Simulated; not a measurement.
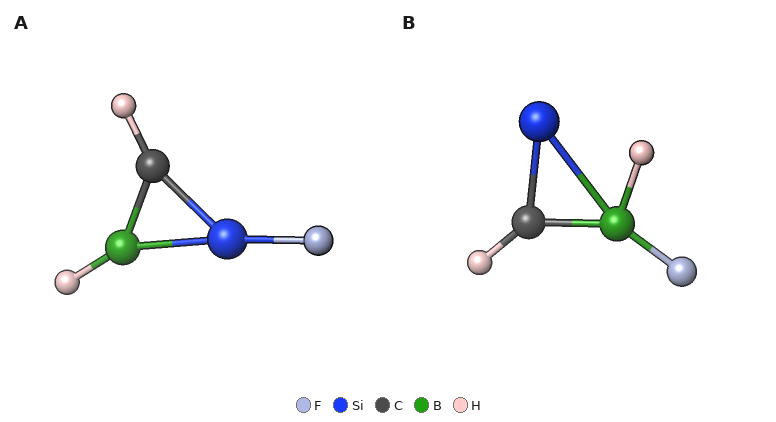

2 stationary structures of one formula. Geometries: PBE-D4/def2-SVP. Electronic energies: PBE-D4/def2-SVP, without zero-point energy. No frequency run is at hand to confirm each as a minimum.

Question: Rank them by energy, lowest first.

Answer: B is lowest (Cs); A lies 101.5 kJ/mol above it (Cs).

Time and hardware: of two timed runs behind this (inputs of 6 atoms), the shorter took 8.5 s of wall time and the longer 16 s, on 2 threads of Arm Neoverse V2. The hosts were shared with other jobs. The program was a development build.
